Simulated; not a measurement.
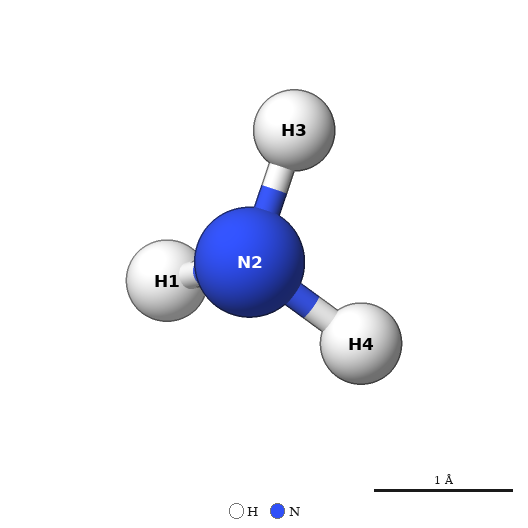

Numbered structure. The geometry was computed by an optimisation with PBE0-D4/def2-TZVP.

Give these bond angles: H1–N2–H3.

```tsv
angle	degrees
H1–N2–H3	107.1
```

The PBE0-D4/def2-TZVP relaxation behind this (4 atoms in its input) needed 0.8 s of wall time on 4 threads of Arm Neoverse V1. The host was shared with other jobs. The program was a development build.
